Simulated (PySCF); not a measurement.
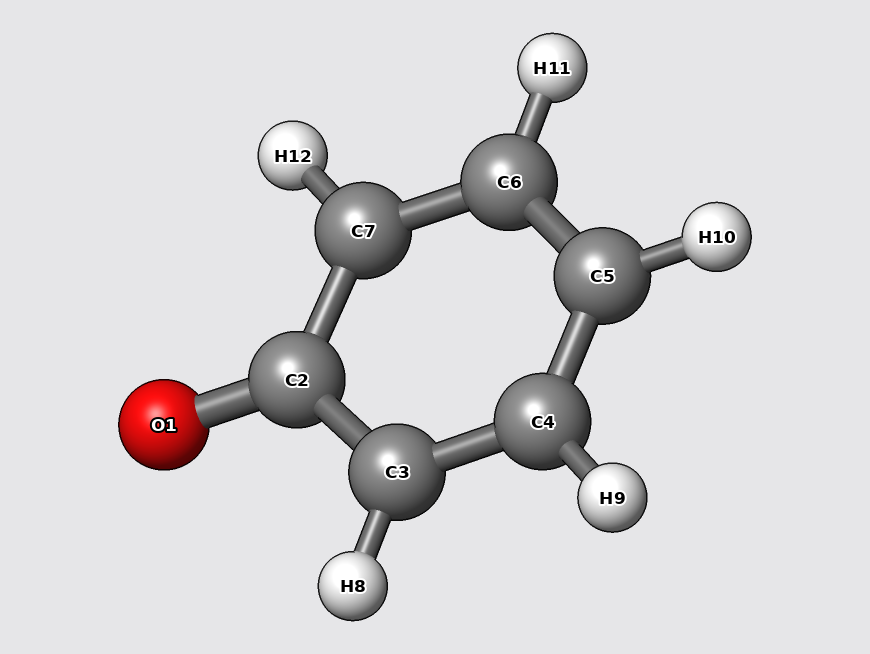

The thickness of each stick grows with its Mayer bond order. Charge −1, singlet. Computed geometry: PBE0-D3(BJ)/def2-TZVP optimisation. No frequency run is at hand to confirm it as a minimum. Method: PBE0/pcSseg-2 (PySCF 2.14.0).

List the Mayer bond orders of O1–C2, C2–C3, C4–C5, C5–H10, C3–C4, C4–H9, C3–H8 (one bond of each equivalent set).

```json
{"bond": "O1–C2", "Mayer order": "1.68", "length (Å)": "1.259"}
{"bond": "C2–C3", "Mayer order": "1.25", "length (Å)": "1.440"}
{"bond": "C4–C5", "Mayer order": "1.36", "length (Å)": "1.396"}
{"bond": "C5–H10", "Mayer order": "1.04", "length (Å)": "1.085"}
{"bond": "C3–C4", "Mayer order": "1.40", "length (Å)": "1.380"}
{"bond": "C4–H9", "Mayer order": "1.03", "length (Å)": "1.090"}
{"bond": "C3–H8", "Mayer order": "1.03", "length (Å)": "1.087"}
```

The PBE0/pcSseg-2 NMR shielding run behind this (12 atoms in its input) took 3.8 min on 2 threads of Intel Xeon at 2.5 GHz, with a peak memory of 2 GiB. The host was shared with other jobs, which can slow a run.
